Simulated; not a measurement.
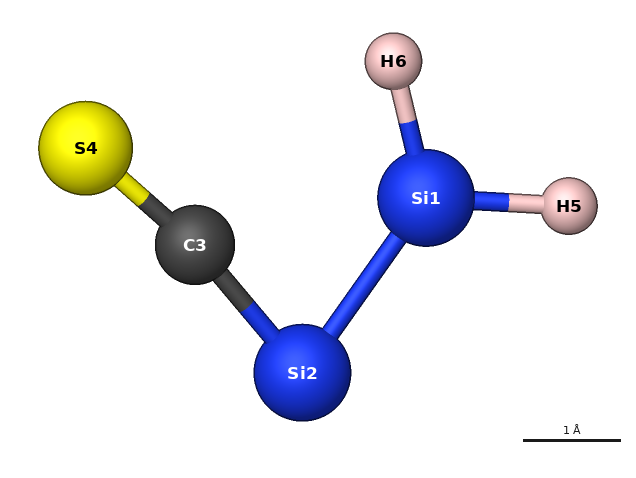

The view is orthographic, and the bar gives the scale. Computed geometry: PBE-D4/def2-SVP optimisation. No frequency run is at hand to confirm it as a minimum.

Give an XYZ file in the frame of the picture: x to the right, y up, z towards the viewer, origin at the mean of the atomic positions.

```xyz
6
CH2SSi2
Si   1.01   0.08  -0.17
Si  -0.27  -1.74  -0.32
C   -1.39  -0.41   0.17
S   -2.52   0.59   0.60
H    2.50  -0.01  -0.47
H    0.67   1.49   0.19
```

Timing: the calculation behind this (6 atoms in its input) took 12 s (wall time) on 2 threads of Arm Neoverse N1. The host was shared, and the program was a development build.
